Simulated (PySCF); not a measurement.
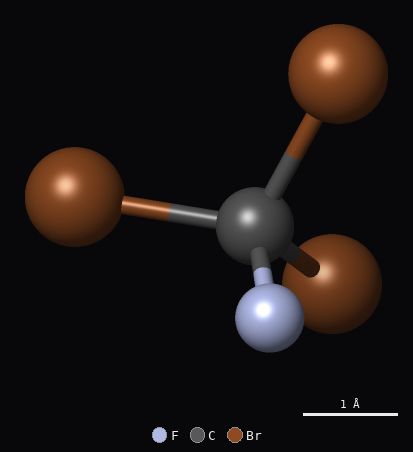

CBr₃F, before the relaxation. Style: ball-and-stick. Shown from a free direction.

The start comes from MMFF94s.

Method: PBE0-D3(BJ)/def2-SVP geometry optimisation, gas phase in PySCF.

```xyz
5

F     0.0040    0.0194    1.4569
C     0.0003    0.0013    0.0953
Br    1.7782   -0.5475   -0.5150
Br   -0.4230    1.8044   -0.5403
Br   -1.3594   -1.2776   -0.4968
```

### What does the optimiser find from here?

The energy falls by 0.051 eV in 4 geometry steps. F1 moves most after the best rigid fit: 0.028 Å. By element the largest moves are F 0.028 Å, Br 0.026 Å, C 0.009 Å. Some distances before and after: F1–C2 1.362 → 1.324 Å, C2–Br4 1.958 → 1.935 Å, C2–Br3 1.958 → 1.935 Å.

Final geometry:

```xyz
5

F     0.0030    0.0195    1.4287
C     0.0001    0.0016    0.1045
Br    1.7535   -0.5404   -0.5095
Br   -0.4167    1.7802   -0.5332
Br   -1.3399   -1.2609   -0.4905
```

The PBE0-D3(BJ)/def2-SVP geometry optimisation behind this (5 atoms in its input) took 45 s of wall time on one thread of Intel Xeon Platinum 8375C, with a peak memory of 0.64 GiB. The host was shared with other jobs, which can slow a run.
